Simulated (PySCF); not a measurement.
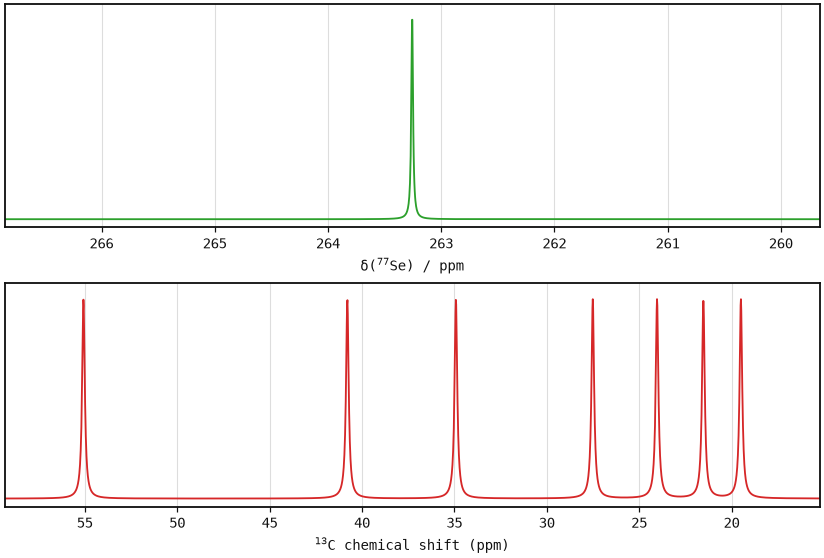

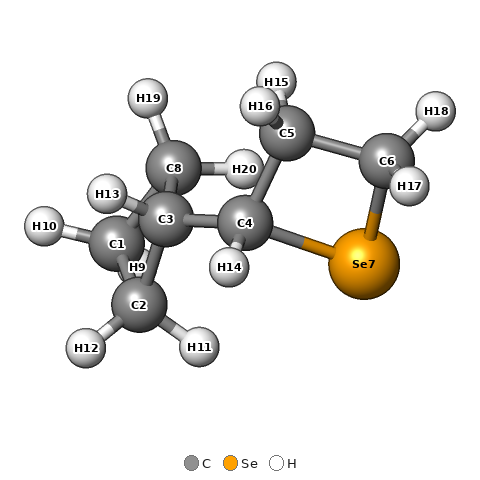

Spectrum and numbered structure of C₇H₁₂Se, SMILES C1CC([C@@H]2CC[Se]2)C1. GIAO shifts, PBE0/pcSseg-1 (IEF-PCM acetonitrile), PySCF 2.14.0, at a PBE0-D3(BJ)/def2-SVP geometry (no frequency check), against Me₂Se for ⁷⁷Se and TMS for ¹³C computed at the same level. fully decoupled, line heights follow the number of nuclei, widths are arbitrary (no quadrupolar broadening); values of one conformer, averaged over methyl-type rotors and exact or near symmetry; other conformers aren't averaged in.

> Where does the ⁷⁷Se line lie?

At 263.3 ppm (Se7).

> Which atoms give which ¹³C line?

| δ (ppm) | nuclei | atoms |
| --- | --- | --- |
| 55.1 | 1 | C4 |
| 40.8 | 1 | C3 |
| 34.9 | 1 | C5 |
| 27.5 | 1 | C2 |
| 24.0 | 1 | C8 |
| 21.5 | 1 | C6 |
| 19.5 | 1 | C1 |

Known limits of this run: relativity, spin-orbit coupling included, is left out, which matters for Se nuclei and their neighbours.

Timing: the PBE0/pcSseg-1 NMR shielding run behind this (20 atoms in its input) took 63 s on one thread (processor not recorded).
